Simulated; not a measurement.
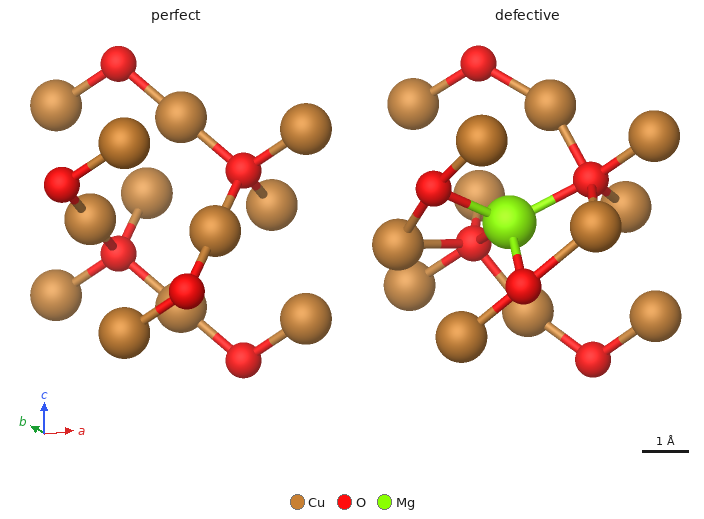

Left: perfect Cu2O. Right: the same region with one point defect, after relaxing the atoms in a supercell of 48 sites. The picture is a ball-and-stick view of the atoms within 3.8 Å of one point, seen slightly off an axis.

These are results of DFT, PBEsol, PAW, plane waves, not measurements. (plane-wave cutoff 420 eV; k-point mesh 1 × 1 × 1; mesh shifted by (0.25, 0.25, 0.25); no spin polarisation) Fermi-Dirac smearing of 0.01 eV. The axes drawn are those of the host's conventional cell.

Question: What kind of defect was made?

Answer: An extra magnesium atom is put between the host's atoms (an interstitial).

The charge state of the cell is 0.

Question: How does the lattice respond?

Answer: The Mg atom starts with 2 O at 1.75 to 1.95 Å, 3 Cu at 1.95 Å around its place and ends with 4 O at 2.00 to 2.08 Å. Of the host's atoms, a copper atom moves furthest from its site, by 1.18 Å. The Mg atom itself moves 0.96 Å from where it was put.

Limits of the set-up: the periodic images lie only 8.4 Å apart, so the values are limited by the cell's size.

Run time: the PBEsol relaxation behind this (49 atoms in its input) took 11 s of wall time on one NVIDIA GB200 GPU, with 8 threads of Arm Neoverse V2. Command: `dft run in.yaml --threads 8 --pin off --max-ram 118750MiB --runs-dir r --events-out ev --progress --plain --backend cuda --devices 0, --max-vram 170GiB`. The machine was shared, and the program was a development build.
